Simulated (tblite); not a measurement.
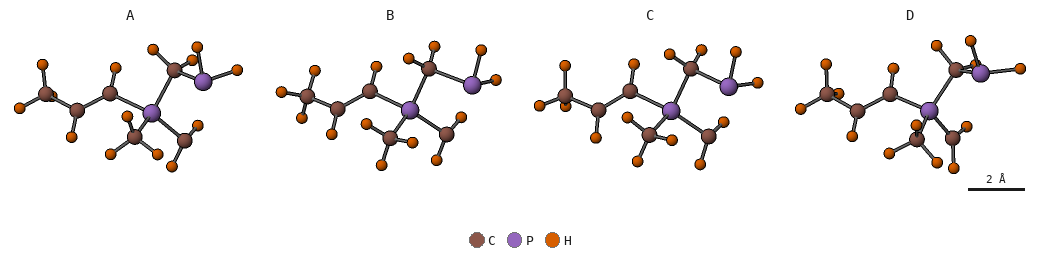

4 geometries from one relaxation of C6H14P2, in shuffled order. A ball-and-stick model, seen at a tilt.

The calculation used GFN2-xTB geometry optimisation, gas phase in tblite. 

Question: Put them in the order of the run, from the start to the converged end.

Answer: D, A, C, B. They are steps 0, 42, 68, 160, at +154.5 kJ/mol, +19.8 kJ/mol, +7.01 kJ/mol relative to the last. The largest move after the best rigid fit is that of an H atom, 1.29 Å. Largest moves by element: H 1.29 Å, P 0.69 Å, C 0.65 Å. Near-neighbour distances that change, for instance: H–P 1.461 → 1.387 Å, C–P 1.635 → 1.710 Å, H–P 1.451 → 1.398 Å, C–H 1.131 → 1.089 Å. Bond angles that change, for instance: C–P–C 105.7° → 126.5°, C–P–H 107.8° → 94.4°, H–P–H 105.3° → 92.0°. Groups turn about C–C by about 55°, C–P by about 50°, C–P by about 45°. After 160 geometry steps the energy has fallen by 154.5 kJ/mol.
